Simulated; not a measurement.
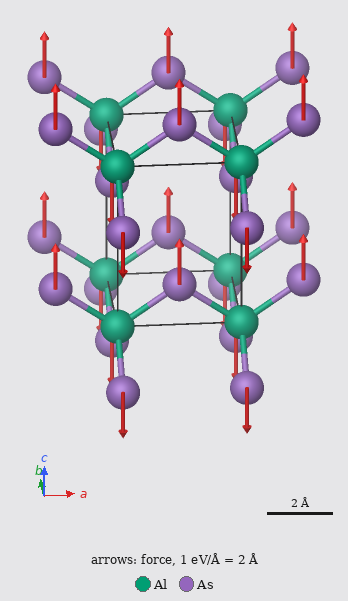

Starting geometry of crystalline AlAs$_{2}$ (a generated structure, set up in P-4m2) (coarse preliminary run) with the computed forces as red arrows. The picture is a ball-and-stick view of the cell of the calculation, seen from a free direction.

Computed with an electronic-structure code, DFT PBE, scalar-relativistic, plane waves, PAW. Settings: plane-wave cutoff 420 eV; k-point mesh 4 × 4 × 4; occupations gaussian; smearing width 0.1 eV; no spin polarisation; cell and atoms relaxed; force threshold 0.04 eV/Å; at most 70 steps.

Is this structure relaxed? If not, where do the atoms go?

It isn't relaxed: the largest force vector, on As atoms, is 0.79 eV/Å. The atoms end up moving mostly along the starting forces (cosine between the two patterns 1.00). The largest moves relative to the cell, 0.70 Å, are those of As atoms. Al stays in place. The drawn cell changes as follows: a = b 3.881 → 3.915 Å (+0.9 %), c 5.488 → 4.115 Å (−25.0 %); the volume changes by −23.7 %. Near-neighbour distances that change, for instance: Al–As 4.551 → 3.086 Å, As–As 3.881 → 2.845 Å, Al–As 2.376 → 2.613 Å. Bond angles that change, for instance: As–Al–As 109.5° → 97.0°, Al–As–Al 109.5° → 97.0°, As–Al–As 109.5° → 116.0°. The space group stays P-4m2 (No. 115). Over 9 accepted moves (11 points after the start) the energy falls by 380 meV per atom. The largest force component goes from 0.79 to 0.0093 eV/Å. Pressure: 1.38 GPa at the start and −0.02 GPa at the end. The line search rejected the trial step at point 7 of the run, counted from 0. At 1 point the geometry stayed and the basis and grid were re-selected for the new cell (energy shift of 0.3 meV per atom at most each time).

Limits of the set-up: the k-point mesh may be coarse for a cell with partly filled bands.

Timing: the PBE cell relaxation behind this (3 atoms in its input) took 43 s (wall time) on one thread of Arm Neoverse V1, with a peak memory of 0.35 GiB. Command: `dft run input.yaml --threads 1 --pin off --max-ram 2048MiB --backend cpu --events-out ev --progress --plain --runs-dir out`. The host was shared, and the program was a development build.
